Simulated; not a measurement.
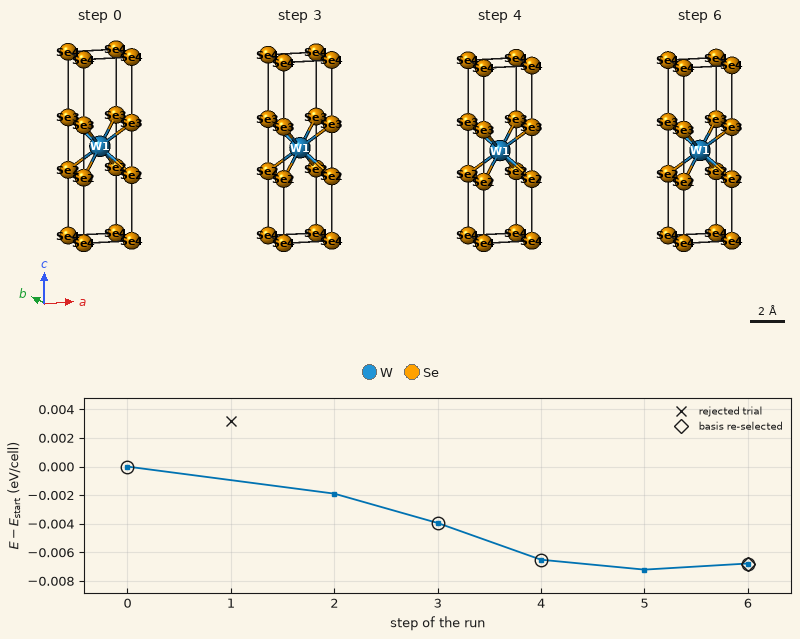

Frames of a relaxation of solid WSe₃ (a generated structure, set up in P4/mmm), marked on the history of the run. The picture is a ball-and-stick view of the cell of the calculation, seen slightly off an axis.

Computed with DFT PBE, scalar-relativistic, plane waves, PAW. Settings: plane-wave cutoff 420 eV; k-point mesh 16 × 16 × 4; occupations gaussian; smearing width 0.1 eV; no spin polarisation; cell and atoms relaxed; force threshold 0.01 eV/Å; at most 80 steps.

Q: Describe the path.

A: The largest moves relative to the cell, 0.060 Å, are those of Se2 and Se3. Se3 goes along +c. W stays in place. Cell: a = b 3.014 → 3.026 Å (+0.4 %), c 11.129 → 10.624 Å (−4.5 %). Volume −3.8 %. Among the contacts that change: W1–W1 3.014 → 3.026 Å. The space group stays P4/mmm (No. 123). Over 4 accepted moves (6 points after the start) the energy falls by 6.8 meV per cell of the calculation. The largest force component goes from 0.079 to 0.0018 eV/Å. Pressure: −0.02 GPa at the start and −0.02 GPa at the end. The line search rejected the trial step at point 1 of the run, counted from 0. At 1 point the geometry stayed and the basis and grid were re-selected for the new cell (energy shift of 0.4 meV per cell of the calculation at most each time). The run took 3.1 min on 1 thread of Arm Neoverse V2 (shared host), peak memory 0.64 GiB. Energy changes below include the shifts from bases selected anew. From step 0 to 3: volume −1.0 %, energy −3.9 meV per cell of the calculation. From step 3 to 4: Se atoms move most (0.04 Å), volume −2.8 %, energy −2.6 meV per cell of the calculation. From step 4 to 6: energy −0.3 meV per cell of the calculation.
